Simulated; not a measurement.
BClFH$_{6}$NSi

Input file:

```
crystal:
  periodic: [false, false, false]
  atoms:
    - { symbol: B, position_ang: [0.068688, 0.431427, -0.042578] }
    - { symbol: Cl, position_ang: [-0.476743, 0.963787, 1.621215] }
    - { symbol: H, position_ang: [1.24493, 0.42612, -0.327088] }
    - { symbol: F, position_ang: [-0.869364, 0.260775, -0.961902] }
    - { symbol: "N", position_ang: [-0.09874, -2.09181, 1.006416] }
    - { symbol: H, position_ang: [-0.451515, -2.863884, 0.43562] }
    - { symbol: Si, position_ang: [1.213844, -2.447099, 2.138773] }
    - { symbol: H, position_ang: [1.582675, -3.898358, 1.997148] }
    - { symbol: H, position_ang: [2.436014, -1.617789, 1.85535] }
    - { symbol: H, position_ang: [0.777074, -2.17161, 3.55087] }
    - { symbol: H, position_ang: [-0.897864, -1.57176, 1.425276] }
basis:
  gaussian: { orbitals: def2-SVP }
hamiltonian:
  xc: pbe
  dispersion: d4
relax:
  f_tol: 0.03
  max_steps: 50
output:
  orbitals: {}
```

Run with:

```sh
dft run input.yaml --threads 4 --pin off --max-ram 5120MiB --backend cpu --events-out ev --progress --plain --runs-dir out
```

The fields are those of the run's last geometry, not of the input's.

Method: RKS PBE-D4/def2-SVP.

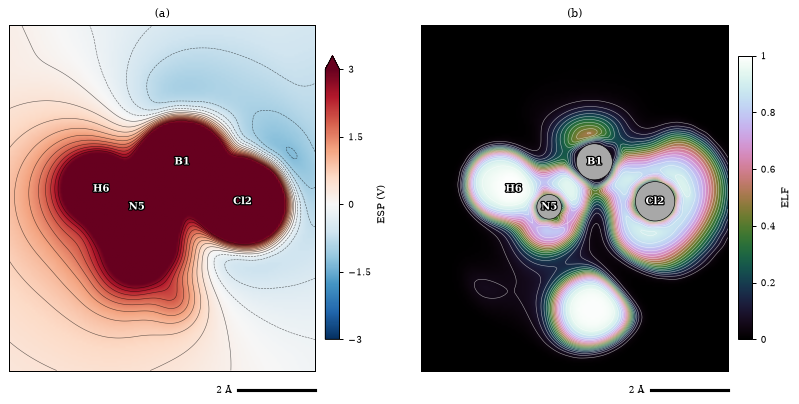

Figure 1. (a) electrostatic potential; (b) electron localisation function on the plane of atoms B1, N5 and H6. Grey discs cover the atomic cores in the ELF map.

Q: What do the fields say about this system?

A: The section cuts through B, Cl, N and H sites. B–N (1.65 Å): the ELF peaks at about 0.95 between the atoms: a shared but strongly polarised pair. B–Cl (1.88 Å): the ELF peaks at about 0.90 between the atoms; a shared but strongly polarised pair. N–H (1.03 Å): the ELF climbs to about 1 towards the hydrogen, as it does in any bond to H; a covalent bond by its length. The ELF also peaks beside Cl2, away from the bonds: lone-pair regions. In this plane, outside the dense part of the molecule, the potential is most negative (−1.3 V) near Cl2.

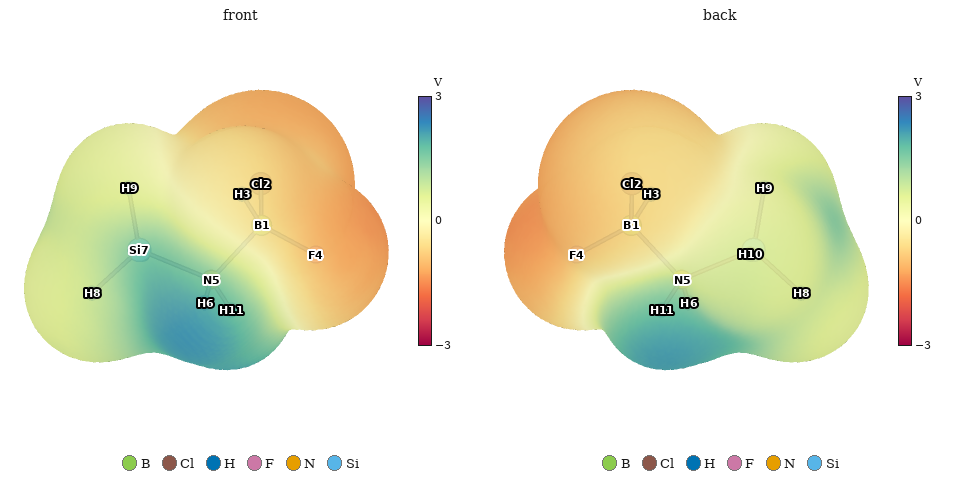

Figure 2. The electrostatic potential painted on the density surface at 0.001 e/bohr³, seen from the front and from behind; red is negative and blue positive.

Q: Where is the surface potential most negative and most positive?

A: The most negative region (about −1.4 V) lies over F4, the most positive (about +2.2 V) over H6.

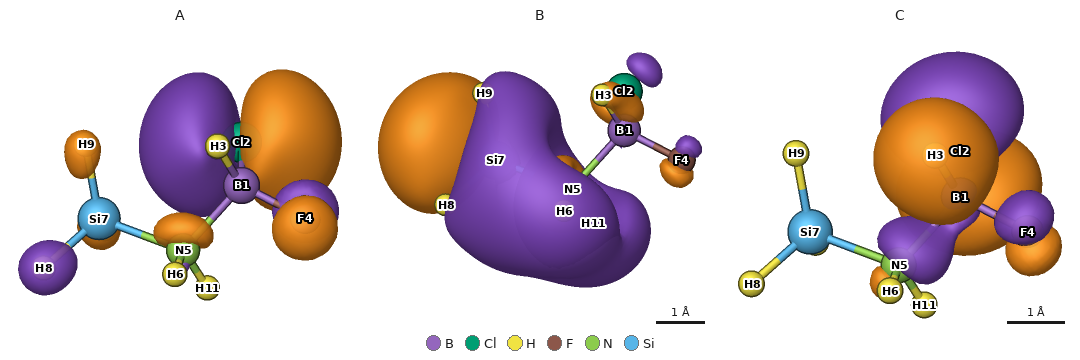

Figure 3. Three frontier orbitals at ±0.08 Å⁻³ᐟ² (orange and purple are the two phases), in no order.

Q: Order the three orbitals by energy and name them.

A: A is the HOMO−1 (−6.66 eV). It lies mainly on Cl2 (about 80 %) and F4 (about 5 %); largely a lone pair of Cl2. C is the HOMO (−6.26 eV). By Hirshfeld shares it lies mainly on Cl2 (about 65 %), H3 (about 15 %) and B1 (about 10 %); largely a lone pair of Cl2. B is the LUMO (−1.13 eV). Its weight (Hirshfeld) is mainly on Si7 (about 45 %), N5 (about 15 %), H6 (about 10 %) and H11 (about 10 %).

Q: What is the HOMO–LUMO gap?

A: 5.13 eV between the orbital energies.

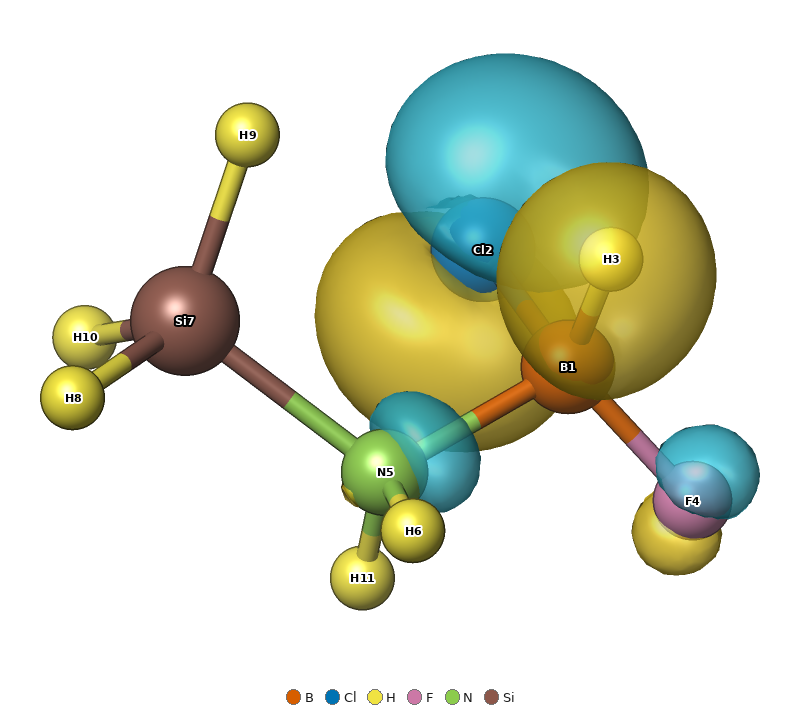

Figure 4. The HOMO at ±0.15 Å⁻³ᐟ² (yellow and cyan are the two phases), seen at a tilt.

Q: What is the character of this orbital?

A: Its weight (Hirshfeld) is mainly on Cl2 (about 65 %), H3 (about 15 %) and B1 (about 10 %); largely a lone pair of Cl2. Its energy is −6.26 eV.

Timing: the PBE-D4/def2-SVP relaxation behind this (11 atoms in its input) took 17 s of wall time on 4 threads of AMD EPYC 7R32 (Zen 2), with a peak memory of 0.2 GiB. The host was shared, so the time is rough. The program was a development build.
